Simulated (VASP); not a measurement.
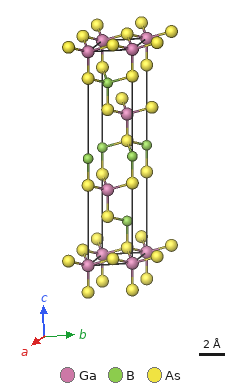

Starting structure of solid GaBAs2 (a generated structure, set up in R3m). Style: ball-and-stick. Shown: the conventional cell (3 times the calculation's cell), slightly off an axis. Lengths and directions refer to the drawn axes.

The run lets cell and atoms move.

All numbers below come from Kohn-Sham DFT of a periodic cell, LDA, VASP PAW LDA potentials, recommended (VASP).

Input
```
PREC = Accurate
ENCUT = 300
EDIFF = 1E-6
ISMEAR = 0
SIGMA = 0.02
LREAL = False
LASPH = True
NELM = 100
ALGO = Normal
ISIF = 3
LWAVE = False
LCHARG = False
IBRION = 2
NSW = 60
EDIFFG = -0.02
```

Command:
```bash
cat potpaw_LDA.64/Ga_d/POTCAR potpaw_LDA.64/B/POTCAR potpaw_LDA.64/As/POTCAR > POTCAR
mpirun -np 1 vasp_std > vasp.out
```

The structure:
```xyz
4
Lattice="0.0000 2.6318 -2.6318 -2.6318 2.6318 0.0000 2.6318 5.2636 2.6318" Properties=species:S:1:pos:R:3 pbc="T T T"
Ga    0.0000    0.0000    0.0000
B     0.0000    5.2636    0.0000
As   -1.3159    3.9477   -1.3159
As    1.3159    3.9477    1.3159
```

Predict the outcome.

Answer. The atom that moves furthest relative to the cell is an As atom (0.20 Å along +c). Largest moves by element: As 0.20 Å, B 0.02 Å, Ga 0.01 Å. Cell: a = b 3.722 → 3.668 Å (−1.4 %), c 18.234 → 18.110 Å (−0.7 %). Volume −3.5 %. Near-neighbour distances that change, for instance: As–B 2.279 → 2.044 Å, As–Ga 2.279 → 2.405 Å, As–B 2.279 → 2.208 Å, As–Ga 2.279 → 2.327 Å. Among the angles between lasting bonds that change: Ga–As–Ga 109.5° → 104.0°, As–Ga–As 109.5° → 104.0°, As–Ga–As 109.5° → 114.5°. The space group stays R3m (No. 160). Over 8 geometry steps the energy falls by 0.558 eV per cell of the calculation. The largest force component goes from 1.7 to 0.007 eV/Å. The pressure goes from −0.89 to −0.11 GPa.

History of the run:

```
step  E − E(0), meV/atom  largest force component, eV/Å  pressure, GPa  volume, Å³/atom
   0                0.00                         1.7235          -0.89           18.229
   1             -127.16                         0.5795          -1.82           17.964
   2             -132.23                         0.2670          -1.56           17.896
   3             -132.27                         0.2553          -1.61           17.903
   4             -136.50                         0.1774           1.27           17.404
   5             -137.32                         0.1019           0.42           17.543
   6             -139.44                         0.0286           0.18           17.543
   7             -139.46                         0.0212           0.16           17.542
   8             -139.48                         0.0070          -0.11           17.587
```

The end point in the same view:

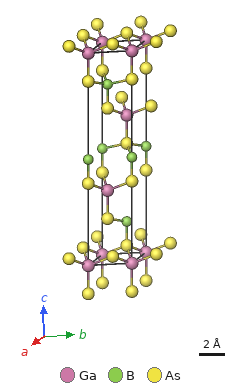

The LDA cell relaxation behind this (4 atoms in its input) took 25 s (wall time) on one MPI rank of Intel Xeon Platinum 8488C (Sapphire Rapids). The host was shared with other jobs.
